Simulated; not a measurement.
# A thicker film of RbCl (001) from two thinner ones

In a field along its normal an insulating film takes a dipole p. Written as a length, p/(ε₀AE), it should grow by 1 − 1/ε for each ångström added.

**Method.** Plane waves with PAW datasets (the program's set soft_2), LDA; rocksalt films relaxed at a bulk in-plane lattice constant near the measured one, then held in weak fields of both signs with a dipole correction (A is the cell's area, E the outer field).

```
    run  distance between the outer atoms (Å)  p/(ε₀AE) (Å)
3 units                                 6.300         5.810
5 units                                12.630         9.583
8 units                                22.130             ?
```

**Question.** What value belongs in the row marked “?”, and how far can the other rows tell?

Two rows fix a line: slope = (9.583 − 5.810) / (12.630 − 6.300) = 0.5961, intercept 2.0544. That slope means ε = 1/(1 − 0.5961) = 2.48. At 22.130 it gives 0.5961 × 22.130 + 2.0544 = 15.246 Å, beyond the rows fitted. Rounding of the rows alone allows about ±0.003 Å there; two rows can't show whether the line holds.

The run itself gives 15.242 Å: a miss of −0.004 Å, or 0.0 % of the value. The length is met to within 1 %, though ε is more sensitive than the length: the two thickest films give ε = 2.47.

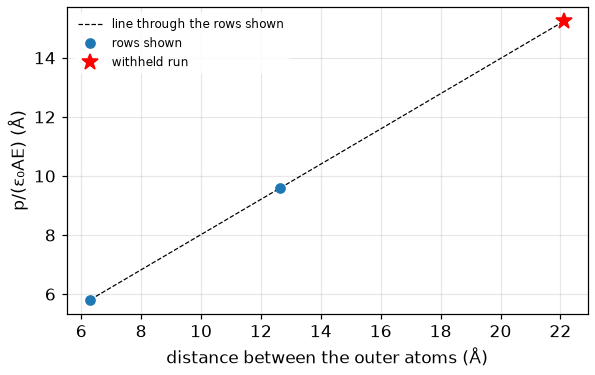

The fit and the withheld run.

Caveats: This is the electronic response alone. A unit is one step of the cut along the normal (a plane, a pair of planes or a cell), and the layers relax along it, away from their bulk spacing where the functional's lattice constant differs from the one held.

Measured cost of this study's runs, whether or not they are used above (LDA, RbCl, k-mesh 6×6×1, cutoff 420 eV), all on 8 threads of Arm Neoverse V2, shared host:

| run | atoms | runs | wall time |
| --- | --- | --- | --- |
| relaxation of atoms | 6 | 3 | 4.1 to 6.2 s each |
| SCF | 6 | 3 | 2.1 to 2.2 s each |
| relaxation of atoms | 10 | 3 | 9.4 to 14 s each |
| SCF | 10 | 3 | 4.7 to 5.2 s each |
| relaxation of atoms | 16 | 3 | 22 to 47 s each |
| SCF and DOS | 16 | 1 | 12 s |
| SCF | 16 | 2 | 12 s each |

[Logs are printed without paths, hosts, clocks, repeated set-up lines and the standing remarks that a program may print on its own settings, such as how far it seeks lower states.]
